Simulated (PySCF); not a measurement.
**CH6BO2P (SMILES COB(O)P) at M06-2X/3-21G**

Aim: the vertical ionisation energy of CH6BO2P at M06-2X/3-21G, from 2 runs. The job is set up through a Python script.

The calculation is run with PySCF 2.14.0.

## 1. The molecule

CH6BO2P has 11 atoms, charge 0, and is taken as a singlet. As SMILES, `COB(O)P`. The shape is that of a GFN2-xTB optimisation. This is one conformer, not always the lowest.

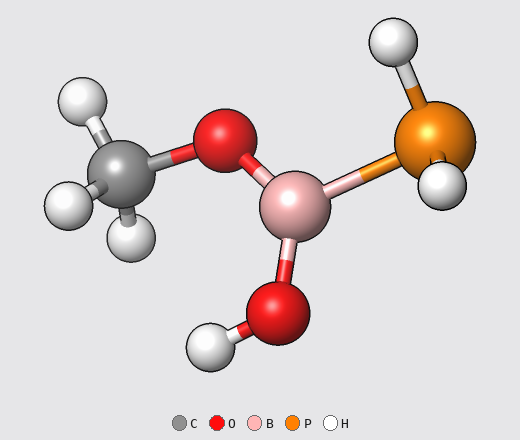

The structure, seen from a chosen angle (carbon grey, oxygen red, boron pink, phosphorus orange, hydrogen white).

## 2. A single-point energy at M06-2X/3-21G

input.py

```python
# COB(O)P
from pyscf import gto, dft

mol = gto.M(
    atom='''
C     -1.524971     0.621739     2.934820
O      0.590653     0.152142     1.374511
B      0.529955     0.122341    -1.175825
O     -1.513878     0.504406    -2.645446
P      3.735252    -0.312088    -2.801935
H     -0.904914     0.393706     4.884394
H     -2.221864     2.548504     2.662605
H     -3.049130    -0.719608     2.544327
H     -3.094011     0.860052    -1.831844
H      2.891980    -1.916900    -4.676316
H      4.560930    -2.254311    -1.269291
''',
    verbose=3,
    unit='bohr',
    basis='3-21g',
    max_memory=1860,
)

myscf = dft.RKS(mol, xc='m06-2x')
myscf.grids.level = 4
myscf.conv_tol = 1e-10
myscf.kernel()
if not myscf.converged:
    myscf = myscf.newton().run(myscf.mo_coeff, myscf.mo_occ)

e_final = myscf.e_tot
print(f'total energy: {e_final:.8f} hartree')
```

Run with:

```
$ OMP_NUM_THREADS=1 python input.py
```

Output:

```text
converged SCF energy = -555.374904858275
total energy: -555.37490486 hartree
```

Wall time 19 s (1 thread of Arm Neoverse V1, shared host); peak memory 0.34 GiB.

## 3. The doublet cation at the same level

run.py

```python
from pyscf import gto, dft

mol = gto.M(
    atom='''
C     -0.806980     0.329010     1.553040
O      0.312560     0.080510     0.727360
B      0.280440     0.064740    -0.622220
O     -0.801110     0.266920    -1.399910
P      1.976610    -0.165150    -1.482720
H     -0.478860     0.208340     2.584710
H     -1.175760     1.348610     1.408990
H     -1.613530    -0.380800     1.346400
H     -1.637280     0.455120    -0.969370
H      1.530370    -1.014380    -2.474600
H      2.413540    -1.192930    -0.671680
''',
    spin=1,
    basis='3-21g',
    max_memory=1860,
    verbose=3,
    charge=1,
)

myscf = dft.UKS(mol)
myscf.xc = 'm06-2x'
myscf.grids.level = 4
myscf.conv_tol = 1e-10
myscf.kernel()
if not myscf.converged:
    myscf = myscf.newton().run(myscf.mo_coeff, myscf.mo_occ)

e_tot = myscf.e_tot
print('Final energy', e_tot)
```

Run with:

```
$ OMP_NUM_THREADS=1 python run.py
```

Output:

```text
WARN: HOMO -0.307698785020246 >= LUMO -0.307698785020244

converged SCF energy = -555.039357616932  <S^2> = 0.7527015  2S+1 = 2.0026997
Final energy -555.0393576169317
```

Wall time 47 s (1 thread of Arm Neoverse V1, shared host); peak memory 0.4 GiB.

## 4. Results

At M06-2X/3-21G:

| quantity | value |
| --- | --- |
| singlet CH6BO2P: total energy | -555.37490 Eh |
| singlet CH6BO2P: dipole moment | 4.81 D |
| singlet CH6BO2P: HOMO energy | -7.65 eV |
| singlet CH6BO2P: LUMO energy | 2.23 eV |
| singlet CH6BO2P: HOMO–LUMO gap | 9.88 eV |
| doublet cation: total energy | -555.03936 Eh |
| doublet cation: HOMO energy (highest over α and β) | -14.97 eV |
| doublet cation: LUMO energy (lowest over α and β) | -10.52 eV |
| doublet cation: ⟨S²⟩ | 0.753 |
| vertical ionisation energy (to the doublet cation) | 9.131 eV |

**Reading.** Removing an electron at fixed nuclei costs 9.13 eV (881 kJ/mol). −ε(HOMO) before ionisation, 7.65 eV, is 1.48 eV below this ionisation energy.
